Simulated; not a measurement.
# HF/def2-TZVP run of SiF2 (SMILES F[Si]F)

What is the electronic atomisation energy of SiF2 at HF/def2-TZVP? 

Program for the calculation: unnamed code.

32 further runs of the same task are left out: 32 set aside as unsound or not needed.

**1. The molecule**

The species is SiF2 (3 atoms), meant as a singlet with charge 0. SMILES: `F[Si]F`. The shape is that of a PBE0-D4/def2-TZVP optimisation.

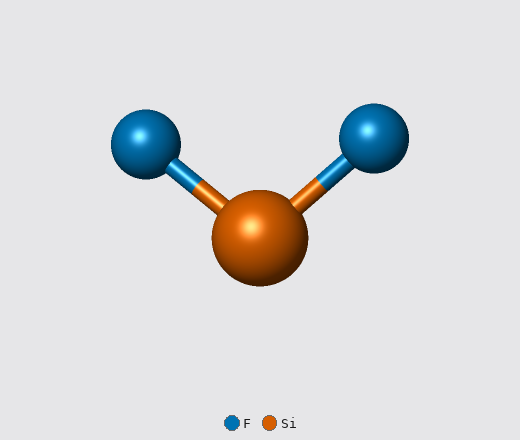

The structure, seen from a chosen angle (fluorine blue, silicon orange).

**2. A single-point energy at HF/def2-TZVP**

run.yaml reads:

```yaml
crystal:
  periodic: [false, false, false]
  atoms:
    - {symbol: F, position_ang: [0.166300, 1.246800, 0.229400]}
    - {symbol: Si, position_ang: [-0.594900, -0.046400, -0.330100]}
    - {symbol: F, position_ang: [0.428600, -1.200400, 0.100700]}
basis:
  gaussian: {orbitals: def2-TZVP}
magnetization: {spin_polarized: false, initial_magnetization: 0}
hamiltonian: {xc: hf}
accuracy: high
output: {orbitals: {seedname: orbitals}}
```

Launch:

```console
$ dft run run.yaml --threads 1 --pin off --max-ram 3480MiB --events-out events.jsonl --progress --plain --runs-dir runs
```

The log of the run:

```text
Warning: RAYON_NUM_THREADS=1 ignored (pool sized by the plan → 1); use --threads N
Functional definition: HF
  name "HF"
  exchange = exact_x
  correlation = 0
1509 factors; integrals over basis functions are off by at most 3.8e-9 eV
mean field evaluation 1: about -13277.1877 eV, gradient 3.7e1 eV
mean field evaluation 2: about -13277.2028 eV, gradient 3.7e1 eV
mean field evaluation 4: about -13279.4368 eV, gradient 1.7e0 eV
mean field evaluation 8: about -13279.4541 eV, gradient 1.0e-4 eV
mean field evaluation 16: about -13279.4541 eV, gradient 5.1e-8 eV
mean field -13279.45405637 eV, -488.0109354343 hartree, gradient 5.1e-8 eV, S^2 0.000000; 0 other end points of the search recorded, 0 dependent functions left out
reference -13279.45405637 eV, -488.0109354343 hartree; 16, 16 occupied and 83, 83 virtual orbitals, 1509 factors
Total energy: -13279.45405637 eV, -488.0109354343 hartree
```

It took 2 s on 1 thread of Arm Neoverse V1, shared host; peak memory 0.2 GiB.

**3. The F atom at the same level**

input.yaml reads:

```yaml
crystal:
  periodic: [false, false, false]
  atoms:
    - {symbol: F, position_ang: [0.000000, 0.000000, 0.000000]}
basis:
  gaussian:
    orbitals: def2-TZVP
magnetization:
  spin_polarized: true
  initial_magnetization: 1
hamiltonian:
  xc: hf
accuracy: high
```

Run the same way, it converges to -99.41180 Eh (log not shown).

**4. The Si atom at the same level**

input.yaml reads:

```yaml
crystal:
  periodic: [false, false, false]
  atoms:
    - symbol: Si
      position_ang: [0.000000, 0.000000, 0.000000]
basis:
  gaussian:
    orbitals: def2-TZVP
hamiltonian:
  xc: hf
total_charge: 0
accuracy: high
magnetization:
  spin_polarized: true
  initial_magnetization: 2
```

Run the same way, it converges to -288.85079 Eh (log not shown).

**5. What came out**

Level: HF/def2-TZVP.

| quantity | value |
| --- | --- |
| molecule: total energy | -488.01094 Eh |
| molecule: HOMO energy | -11.02 eV |
| molecule: LUMO energy | 0.96 eV |
| molecule: HOMO–LUMO gap | 11.98 eV |
| F atom: total energy | -99.41180 Eh |
| F atom: ⟨S²⟩ | 0.754 |
| Si atom: total energy | -288.85079 Eh |
| Si atom: ⟨S²⟩ | 2.015 |
| electronic atomisation energy | 9.158 eV |

What this shows: Taking the molecule apart into free atoms costs 9.16 eV (211 kcal/mol), before zero-point energy and without spin-orbit coupling. Hartree–Fock lacks the correlation of the bonding pairs, which as a rule makes this value much too low; in minimal bases other errors can mask that.
